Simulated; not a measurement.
Geometry relaxation, with input and output: CaHBr

- system: CaHBr (P6₃/mmc, 6 atoms in the cell)
- method: DFT, PBE, plane waves, PAW

The structure was made by swapping elements on the sites of another compound; it need not be a known phase.

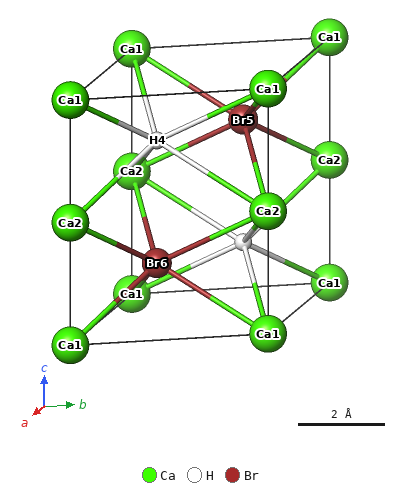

Figure 1. The structure as given in the input (ball-and-stick view of the cell of the calculation, seen slightly off an axis; atoms are numbered from 1 in the order of the input).

## Input file
```yaml
crystal:
  lattice:
    - [4.7383527202, 0.0, 0.0]
    - [-2.3691763602, 4.1035338278, 0.0]
    - [0.0, 0.0, 5.9576770048]
  atoms:
    - { symbol: ca, position: [0.0, 0.0, 0.0] }
    - { symbol: Ca, position: [0.0, 0.0, 0.5] }
    - { symbol: H, position: [0.3333333333, 0.6666666667, 0.25] }
    - { symbol: H, position: [0.6666666667, 0.3333333333, 0.75] }
    - { symbol: Br, position: [0.3333333333, 0.6666666667, 0.75] }
    - { symbol: Br, position: [0.6666666667, 0.3333333333, 0.25] }
basis:
  ecutwfc: 420
kpoints:
  mp_grid: { grid: [12, 12, 6] }
hamiltonian:
  xc: pbe
scf:
  occupations: { method: gaussian, width: 0.1 }
  max_iter: 50
output:
  forces: true
  eigenvalues: true
  stress: true
relax:
  adjacent_minimum: "off"
  f_tol: 0.01
  max_steps: 80
  cell: { stress_tol: 0.05 }
```

Run as:
```bash
dft run input.yaml --threads 1 --pin off --max-ram 2560MiB --backend cpu --events-out ev --progress --plain --runs-dir out
```

## Output
```
Error: YAML parse error: error: line 7 column 17: `ca` is not an element symbol (H … Og, case-exact)
 --> <input>:7:17
  |
5 |     - [0.0, 0.0, 5.9576770048]
6 |   atoms:
7 |     - { symbol: ca, position: [0.0, 0.0, 0.0] }
  |                 ^ `ca` is not an element symbol (H … Og, case-exact)
8 |     - { symbol: Ca, position: [0.0, 0.0, 0.5] }
9 |     - { symbol: H, position: [0.3333333333, 0.6666666667, 0.25] }
  |
```

## Outcome

| quantity | value |
| --- | --- |
| outcome | refused by the program |
| space group (tolerance 0.01 Å) | P6₃/mmc (194) |
| hardware | 1 thread of Arm Neoverse V1, 24 GiB of memory available, shared host |

## Diagnosis

This input holds a deliberate fault: an unknown element (`crystal.atoms[0].symbol`). The program refused the input: “YAML parse error: error: line 7 column 17: `ca` is not an element symbol (H … Og, case-exact) --> <input>:7:17 | 5 | - [0.0, 0.0, 5.9576770048] 6 | atoms: 7 | - { symbol: ca, position: [0.0, 0.0, 0.0] } | ^ `ca` is not an element symbol (H … Og, case-exact) 8 | - { symbol: Ca, position: [0.0, 0.0, 0.5] } 9 | - { …”

Time and hardware: the run behind this (6 atoms in its input) lasted 0.03 s of wall time on one thread of Arm Neoverse V1. The machine was shared with other jobs. The program was a development build.
